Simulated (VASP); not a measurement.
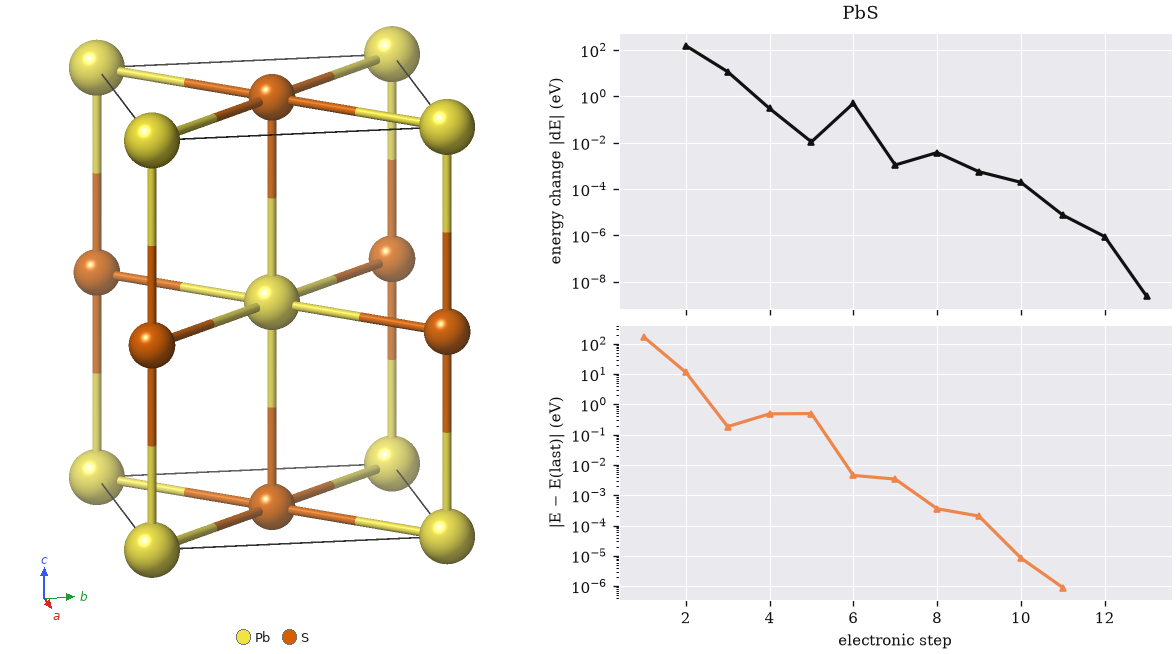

Beside the plot: the structure in its conventional cell.

The plot shows the electronic steps of a calculation: energy change |dE|, distance of the free energy from its last value. Energy differences below 3 × 10⁻⁸ eV aren't drawn.

PbS (2 atoms in the cell), run with VASP.

INCAR
```
ENCUT = 520.000000
SIGMA = 0.020000
EDIFF = 1.00e-07
PREC = Accurate
IBRION = -1
ISIF = 2
ISMEAR = -1
NBANDS = 17
NELM = 120
NSW = 0
LASPH = .TRUE.
LCHARG = .FALSE.
LWAVE = .FALSE.
LREAL = .FALSE.
GGA = PE
```

KPOINTS
```
KPOINTS created by Atomic Simulation Environment
0
Gamma
8 8 8
0 0 0
```

POSCAR
```
Pb S
 1.0000000000000000
     0.0000000000000000    2.9872326911000000    2.9872326911000000
     2.9722965276000002    0.0000000000000000    2.9872326911000000
     2.9722965276000002    2.9872326911000000    0.0000000000000000
 Pb  S
   1   1
Cartesian
  0.0000000000000000  0.0000000000000000  0.0000000000000000
  2.9722965275999997  2.9872326911000004  2.9872326911000009
```

Did the calculation converge?

Converged, in 13 steps. The energy change falls unevenly and jumps up by a factor of two or more twice on the way down, most sharply at step 6 (by a factor of about 50). The jump at step 6 comes where the charge density, held fixed for the first 5 steps, starts to be updated.

Cost: the VASP run behind this (2 atoms in its input) took 26 s (wall time) on one MPI rank of Intel Xeon Platinum 8488C. Command: `mpirun -np 1 vasp_std`. The host was shared, so the time is rough.
